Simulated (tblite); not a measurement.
**Geometry relaxation of C₄H₉BrFSi (part 4 of 4)**

C₄H₉BrFSi, multiplicity 2; GFN2-xTB geometry optimisation, gas phase (tblite 0.8.0). It belongs to a series of runs on one base structure; here: H removed from sp3 C.

Geometry of the input (Å):
```
C  -1.1406  1.5391  0.1714
Si -0.3465  -0.0637  -0.3117
C  -1.4083  -1.4454  0.3676
Br -3.2546  -0.8836  0.4458
C  1.2828  -0.1930  0.6060
C  2.4738  -0.1956  -0.3204
F  2.9501  1.0776  -0.5684
H  -1.8853  1.3666  0.9868
H  -0.3502  2.2363  0.4995
H  -1.7295  1.9125  -0.6971
H  -0.1878  -0.1583  -1.7562
H  -1.2716  -2.3885  -0.2105
H  -1.0764  -1.6584  1.4136
H  1.3107  -1.0740  1.2486
H  1.3656  0.7578  1.2187
H  3.2603  -0.8204  0.1624
```

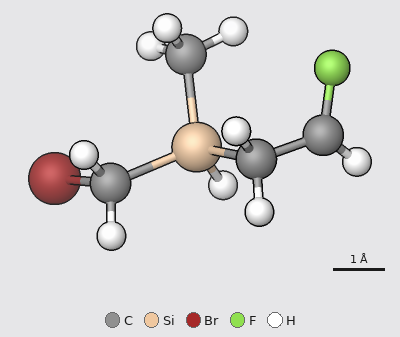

Figure 1. The geometry at step 138 of the log (ball-and-stick view, seen at a tilt).

## Trajectory as extended XYZ, continued
```
16
Properties=species:S:1:pos:R:3:forces:R:3 step=119 energy=-642.39636
C    -0.9051    1.5771    0.0861    0.0290  -0.0080  -0.0450
Si   -0.2965   -0.1979   -0.1762   -0.0060  -0.0060  -0.0260
C    -1.5622   -1.4369    0.5518    0.0220  -0.0040   0.0000
Br   -3.2109   -1.3127   -0.4977    0.0320  -0.0050   0.0330
C     1.4020   -0.3988    0.7568    0.0320   0.0110   0.0180
C     2.4773    0.2174   -0.0075   -0.0420   0.0170   0.0020
F     2.4359    1.5676   -0.1458    0.0260  -0.0310   0.0240
H    -0.9965    1.8259    1.1411   -0.0130  -0.0260   0.0180
H    -0.1888    2.2684   -0.3467   -0.0140   0.0680  -0.0080
H    -1.8692    1.7570   -0.3820    0.0130  -0.0280  -0.0090
H    -0.1143   -0.5582   -1.5899   -0.0010   0.0050   0.0300
H    -1.2416   -2.4739    0.4846   -0.0250   0.0320   0.0050
H    -1.8444   -1.2209    1.5786   -0.0060  -0.0110   0.0010
H     1.6403   -1.4462    0.9236   -0.0170   0.0080  -0.0130
H     1.3057    0.0980    1.7239   -0.0170  -0.0290  -0.0230
H     2.9605   -0.2568   -0.8446   -0.0100   0.0080  -0.0070
16
Properties=species:S:1:pos:R:3:forces:R:3 step=122 energy=-642.39872
C    -0.8901    1.5721    0.0748   -0.0300   0.0080   0.0010
Si   -0.2943   -0.2072   -0.1771    0.0140  -0.0120  -0.0070
C    -1.5699   -1.4312    0.5586    0.0160   0.0210   0.0190
Br   -3.2083   -1.3050   -0.5024   -0.0050  -0.0070   0.0070
C     1.4036   -0.4017    0.7542    0.0200  -0.0210  -0.0030
C     2.4666    0.2315   -0.0114    0.0060  -0.0060   0.0160
F     2.4513    1.5851   -0.0900    0.0060   0.0210   0.0180
H    -0.9808    1.8135    1.1323    0.0480   0.0120   0.0100
H    -0.1866    2.2714   -0.3670   -0.0040   0.0190   0.0330
H    -1.8615    1.7494   -0.3753   -0.0390  -0.0280  -0.0770
H    -0.1092   -0.6025   -1.5792   -0.0020   0.0230  -0.0110
H    -1.2555   -2.4691    0.5043   -0.0040  -0.0210  -0.0160
H    -1.8608   -1.2096    1.5810    0.0030   0.0210   0.0280
H     1.6491   -1.4506    0.8982   -0.0140   0.0000   0.0100
H     1.3094    0.0787    1.7289   -0.0050  -0.0270  -0.0200
H     2.9293   -0.2158   -0.8740   -0.0100  -0.0020  -0.0090
16
Properties=species:S:1:pos:R:3:forces:R:3 step=125 energy=-642.40032
C    -0.8818    1.5665    0.0676   -0.0070  -0.0050   0.0000
Si   -0.2899   -0.2162   -0.1827    0.0060   0.0280   0.0150
C    -1.5712   -1.4244    0.5676   -0.0040  -0.0080   0.0000
Br   -3.2007   -1.3019   -0.5067   -0.0300   0.0010   0.0060
C     1.4062   -0.4154    0.7485   -0.0070  -0.0110   0.0070
C     2.4607    0.2429   -0.0071    0.0230  -0.0070  -0.0100
F     2.4289    1.5990   -0.0524    0.0210  -0.0250   0.0090
H    -0.9540    1.8098    1.1271   -0.0020   0.0060  -0.0310
H    -0.1823    2.2672   -0.3800   -0.0200  -0.0060   0.0160
H    -1.8581    1.7393   -0.3772    0.0050  -0.0140  -0.0180
H    -0.1079   -0.6145   -1.5833   -0.0040   0.0120  -0.0210
H    -1.2682   -2.4670    0.5248    0.0130   0.0070   0.0110
H    -1.8670   -1.1852    1.5853    0.0130   0.0040   0.0050
H     1.6556   -1.4645    0.8841    0.0100   0.0130  -0.0190
H     1.3048    0.0531    1.7273    0.0010  -0.0180   0.0110
H     2.9173   -0.1796   -0.8867   -0.0190   0.0220   0.0210
16
Properties=species:S:1:pos:R:3:forces:R:3 step=128 energy=-642.40139
C    -0.8728    1.5631    0.0562    0.0010  -0.0110  -0.0100
Si   -0.2874   -0.2238   -0.1776   -0.0070  -0.0040  -0.0160
C    -1.5801   -1.4204    0.5784    0.0000   0.0180  -0.0130
Br   -3.2004   -1.3034   -0.5124   -0.0180   0.0020   0.0110
C     1.4121   -0.4281    0.7432    0.0090   0.0030   0.0170
C     2.4550    0.2581   -0.0046   -0.0030   0.0120   0.0300
F     2.4248    1.6145    0.0029    0.0170  -0.0100   0.0140
H    -0.9301    1.8200    1.1121   -0.0420   0.0000   0.0150
H    -0.1836    2.2654   -0.4026    0.0210  -0.0210  -0.0270
H    -1.8528    1.7264   -0.3827   -0.0220  -0.0010  -0.0010
H    -0.1065   -0.6366   -1.5764   -0.0120   0.0230   0.0070
H    -1.2837   -2.4649    0.5526    0.0300  -0.0030  -0.0060
H    -1.8856   -1.1701    1.5903    0.0170   0.0250   0.0130
H     1.6710   -1.4783    0.8484    0.0090   0.0080  -0.0100
H     1.3163    0.0150    1.7347   -0.0020  -0.0280  -0.0060
H     2.8963   -0.1281   -0.9064    0.0030  -0.0130  -0.0170
16
Properties=species:S:1:pos:R:3:forces:R:3 step=131 energy=-642.40304
C    -0.8662    1.5553    0.0389   -0.0080   0.0130  -0.0010
Si   -0.2883   -0.2352   -0.1729    0.0130  -0.0250  -0.0090
C    -1.5905   -1.4166    0.5920    0.0210   0.0210   0.0040
Br   -3.2094   -1.2877   -0.4989   -0.0160  -0.0090   0.0090
C     1.4205   -0.4407    0.7342   -0.0230  -0.0090  -0.0400
C     2.4511    0.2813    0.0038   -0.0170   0.0120   0.0450
F     2.4296    1.6346    0.0774   -0.0030   0.0290   0.0310
H    -0.9199    1.8305    1.0900   -0.0380  -0.0090   0.0330
H    -0.1745    2.2465   -0.4308    0.0430   0.0030  -0.0430
H    -1.8456    1.7204   -0.4001   -0.0300  -0.0150  -0.0070
H    -0.1108   -0.6678   -1.5654   -0.0110   0.0280  -0.0150
H    -1.3017   -2.4642    0.5729    0.0100   0.0220  -0.0050
H    -1.8938   -1.1551    1.6022    0.0230   0.0110   0.0040
H     1.6918   -1.4901    0.7933    0.0130  -0.0440   0.0030
H     1.3242   -0.0432    1.7430    0.0120   0.0160   0.0230
H     2.8758   -0.0589   -0.9235    0.0110  -0.0420  -0.0310
16
Properties=species:S:1:pos:R:3:forces:R:3 step=135 energy=-642.40675
C    -0.8630    1.5439   -0.0031   -0.0030  -0.0140   0.0080
Si   -0.2799   -0.2450   -0.2020   -0.0170   0.0010  -0.0390
C    -1.5814   -1.3847    0.6162    0.0150   0.0050  -0.0030
Br   -3.2384   -1.2567   -0.4141   -0.0140  -0.0030  -0.0040
C     1.4244   -0.4892    0.6993   -0.0400   0.0140  -0.0050
C     2.4532    0.3065    0.0526    0.0190  -0.0790  -0.0150
F     2.4078    1.6457    0.2263   -0.0170   0.1700   0.0610
H    -0.9432    1.8124    1.0487   -0.0100   0.0420  -0.0110
H    -0.1691    2.2387   -0.4664   -0.0110   0.0050   0.0110
H    -1.8387    1.6870   -0.4598    0.0050   0.0360   0.0030
H    -0.1496   -0.6629   -1.6022    0.0340  -0.0180  -0.0250
H    -1.3108   -2.4364    0.6139    0.0000  -0.0020   0.0240
H    -1.8385   -1.0824    1.6274   -0.0020  -0.0420   0.0280
H     1.7214   -1.5319    0.6766   -0.0160  -0.0960  -0.0030
H     1.3105   -0.1780    1.7345   -0.0220   0.0230   0.1000
H     2.8875    0.0420   -0.8919    0.0810  -0.0420  -0.1300
16
Properties=species:S:1:pos:R:3:forces:R:3 step=138 energy=-642.40856
C    -0.8590    1.5415   -0.0035    0.0000   0.0080   0.0020
Si   -0.2818   -0.2499   -0.2005    0.0030   0.0030  -0.0190
C    -1.5867   -1.3868    0.6181    0.0040   0.0050   0.0060
Br   -3.2386   -1.2581   -0.4215   -0.0100  -0.0070  -0.0020
C     1.4254   -0.4886    0.6997    0.0110   0.0060  -0.0040
C     2.4503    0.3126    0.0482   -0.0130   0.0070   0.0000
F     2.4066    1.6545    0.2364   -0.0110  -0.0060   0.0260
H    -0.9306    1.8179    1.0466   -0.0110   0.0200   0.0030
H    -0.1656    2.2327   -0.4726    0.0050   0.0010  -0.0020
H    -1.8361    1.6919   -0.4542   -0.0110   0.0170  -0.0060
H    -0.1419   -0.6770   -1.5980    0.0170  -0.0060  -0.0110
H    -1.3196   -2.4396    0.6224    0.0090   0.0000   0.0050
H    -1.8506   -1.0842    1.6278    0.0080  -0.0220   0.0180
H     1.7243   -1.5330    0.6707   -0.0250  -0.0180   0.0080
H     1.3134   -0.1812    1.7389    0.0010   0.0020   0.0060
H     2.8829    0.0562   -0.9025    0.0240  -0.0120  -0.0310
16
Properties=species:S:1:pos:R:3:forces:R:3 step=141 energy=-642.40939
C    -0.8612    1.5413   -0.0092   -0.0020   0.0160  -0.0110
Si   -0.2818   -0.2498   -0.2093   -0.0050   0.0210   0.0150
C    -1.5814   -1.3843    0.6214   -0.0260  -0.0060  -0.0080
Br   -3.2489   -1.2466   -0.3953    0.0070  -0.0040   0.0090
C     1.4247   -0.4926    0.6947   -0.0170  -0.0110  -0.0030
C     2.4522    0.3132    0.0542   -0.0110  -0.0090   0.0040
F     2.4010    1.6526    0.2540    0.0070   0.0220   0.0110
H    -0.9485    1.8190    1.0397    0.0120   0.0000  -0.0040
H    -0.1603    2.2307   -0.4701   -0.0020   0.0120   0.0080
H    -1.8325    1.6955   -0.4712   -0.0070   0.0070  -0.0160
H    -0.1440   -0.6731   -1.6094    0.0110  -0.0050   0.0180
H    -1.3208   -2.4379    0.6179    0.0280  -0.0290  -0.0120
H    -1.8310   -1.0910    1.6373    0.0060   0.0100   0.0150
H     1.7202   -1.5377    0.6579   -0.0120  -0.0200   0.0110
H     1.3084   -0.1941    1.7372    0.0020  -0.0020  -0.0260
H     2.8961    0.0639   -0.8938    0.0070  -0.0010  -0.0120
16
Properties=species:S:1:pos:R:3:forces:R:3 step=144 energy=-642.41039
C    -0.8649    1.5441   -0.0229   -0.0160   0.0070  -0.0080
Si   -0.2823   -0.2477   -0.2067   -0.0330   0.0030   0.0100
C    -1.5770   -1.3875    0.6290    0.0020  -0.0160  -0.0040
Br   -3.2619   -1.2166   -0.3529    0.0030  -0.0080   0.0090
C     1.4271   -0.4965    0.6890   -0.0570  -0.0290  -0.0190
C     2.4533    0.3166    0.0577    0.0040  -0.0260   0.0040
F     2.4136    1.6502    0.2944    0.0120   0.0210  -0.0110
H    -0.9816    1.8253    1.0218    0.0130  -0.0060   0.0110
H    -0.1534    2.2334   -0.4660    0.0150   0.0160  -0.0030
H    -1.8238    1.6961   -0.5114   -0.0040   0.0070  -0.0130
H    -0.1465   -0.6792   -1.6046    0.0070  -0.0020   0.0100
H    -1.3218   -2.4432    0.5949    0.0140   0.0080  -0.0060
H    -1.8055   -1.1177    1.6573    0.0160   0.0100  -0.0140
H     1.7151   -1.5431    0.6411    0.0150  -0.0170   0.0050
H     1.3106   -0.2095    1.7329    0.0110   0.0120   0.0270
H     2.8915    0.0844   -0.8977   -0.0010   0.0200   0.0010
16
Properties=species:S:1:pos:R:3:forces:R:3 step=147 energy=-642.41117
C    -0.8713    1.5498   -0.0321    0.0030   0.0040   0.0030
Si   -0.2864   -0.2419   -0.2088    0.0050  -0.0050  -0.0120
C    -1.5711   -1.3899    0.6285    0.0110   0.0120  -0.0010
Br   -3.2747   -1.2043   -0.3155   -0.0060  -0.0090  -0.0020
C     1.4205   -0.4991    0.6881    0.0000   0.0080   0.0170
C     2.4526    0.3115    0.0609   -0.0050  -0.0380   0.0080
F     2.4212    1.6438    0.3039    0.0030   0.0420   0.0020
H    -1.0082    1.8221    1.0125   -0.0010   0.0090   0.0100
H    -0.1507    2.2433   -0.4550    0.0040  -0.0060  -0.0020
H    -1.8200    1.7036   -0.5394   -0.0020   0.0090  -0.0060
H    -0.1400   -0.6776   -1.6044   -0.0060   0.0020   0.0020
H    -1.3141   -2.4437    0.5724    0.0040  -0.0110   0.0030
H    -1.7774   -1.1339    1.6647    0.0060  -0.0030  -0.0020
H     1.7074   -1.5463    0.6397   -0.0010  -0.0140  -0.0030
H     1.3106   -0.2127    1.7342   -0.0100   0.0000  -0.0070
H     2.8940    0.0841   -0.8937   -0.0040  -0.0010  -0.0100
16
Properties=species:S:1:pos:R:3:forces:R:3 step=151 energy=-642.41143
C    -0.8729    1.5537   -0.0253    0.0020  -0.0030   0.0000
Si   -0.2867   -0.2375   -0.2110   -0.0020   0.0010   0.0060
C    -1.5674   -1.3917    0.6227    0.0000  -0.0080   0.0000
Br   -3.2726   -1.2134   -0.3213    0.0060  -0.0080   0.0040
C     1.4169   -0.4952    0.6931   -0.0080  -0.0010  -0.0010
C     2.4533    0.3033    0.0585    0.0070   0.0200   0.0030
F     2.4163    1.6419    0.2739    0.0060  -0.0070   0.0000
H    -1.0086    1.8216    1.0211    0.0040   0.0030  -0.0080
H    -0.1508    2.2467   -0.4467   -0.0020   0.0000   0.0050
H    -1.8220    1.7121   -0.5313    0.0090   0.0010  -0.0010
H    -0.1351   -0.6714   -1.6059   -0.0080   0.0040  -0.0070
H    -1.3053   -2.4447    0.5654   -0.0010   0.0030   0.0000
H    -1.7747   -1.1391    1.6596    0.0020   0.0000  -0.0050
H     1.6990   -1.5446    0.6593   -0.0020   0.0020  -0.0020
H     1.3033   -0.1939    1.7341   -0.0060  -0.0010   0.0090
H     2.8997    0.0609   -0.8903   -0.0070  -0.0070  -0.0040
16
Properties=species:S:1:pos:R:3:forces:R:3 step=154 energy=-642.41157
C    -0.8758    1.5572   -0.0236    0.0000   0.0060   0.0020
Si   -0.2868   -0.2325   -0.2100   -0.0090  -0.0130  -0.0080
C    -1.5637   -1.3941    0.6200   -0.0050  -0.0040   0.0080
Br   -3.2717   -1.2193   -0.3205    0.0150  -0.0080   0.0060
C     1.4148   -0.4923    0.6961   -0.0040   0.0050   0.0020
C     2.4559    0.2983    0.0583    0.0070  -0.0070  -0.0120
F     2.4253    1.6383    0.2626    0.0000   0.0040   0.0070
H    -1.0150    1.8234    1.0228    0.0000   0.0040  -0.0060
H    -0.1548    2.2534   -0.4416    0.0050  -0.0070   0.0040
H    -1.8234    1.7143   -0.5326    0.0030   0.0010   0.0020
H    -0.1358   -0.6629   -1.6061   -0.0050   0.0040  -0.0060
H    -1.2979   -2.4462    0.5606   -0.0030   0.0090  -0.0050
H    -1.7704   -1.1448    1.6579    0.0010   0.0000  -0.0070
H     1.6924   -1.5431    0.6664   -0.0010   0.0050   0.0010
H     1.3007   -0.1867    1.7358   -0.0010   0.0000   0.0070
H     2.8984    0.0458   -0.8901   -0.0040   0.0000   0.0030
16
Properties=species:S:1:pos:R:3:forces:R:3 step=157 energy=-642.41168
C    -0.8780    1.5584   -0.0228    0.0010   0.0030   0.0010
Si   -0.2885   -0.2312   -0.2112    0.0000   0.0030  -0.0010
C    -1.5611   -1.3975    0.6180   -0.0040  -0.0010   0.0020
Br   -3.2738   -1.2183   -0.3116    0.0020  -0.0030   0.0000
C     1.4120   -0.4875    0.6987    0.0030   0.0030  -0.0090
C     2.4572    0.2948    0.0571   -0.0020  -0.0020  -0.0020
F     2.4348    1.6360    0.2559   -0.0010  -0.0060   0.0020
H    -1.0246    1.8231    1.0229   -0.0010  -0.0010  -0.0020
H    -0.1521    2.2539   -0.4333    0.0030  -0.0020  -0.0010
H    -1.8214    1.7183   -0.5386    0.0050   0.0020   0.0020
H    -0.1379   -0.6565   -1.6091   -0.0020   0.0010   0.0010
H    -1.2957   -2.4488    0.5491    0.0040  -0.0020   0.0000
H    -1.7616   -1.1555    1.6586   -0.0010   0.0010   0.0000
H     1.6869   -1.5391    0.6756   -0.0010  -0.0050   0.0020
H     1.2979   -0.1761    1.7368   -0.0020   0.0050   0.0020
H     2.8982    0.0347   -0.8900   -0.0040   0.0050   0.0040
```

## Results in brief

```json
{"quantity": "outcome", "value": "converged"}
{"quantity": "total energy", "value": "−642.4117 eV"}
{"quantity": "hardware", "value": "1 CPU thread, shared host"}
{"quantity": "wall time", "value": "1 s"}
{"quantity": "peak memory", "value": "0.18 GiB"}
```

Hardware used: one thread of Arm Neoverse V2. The machine was shared with other jobs.
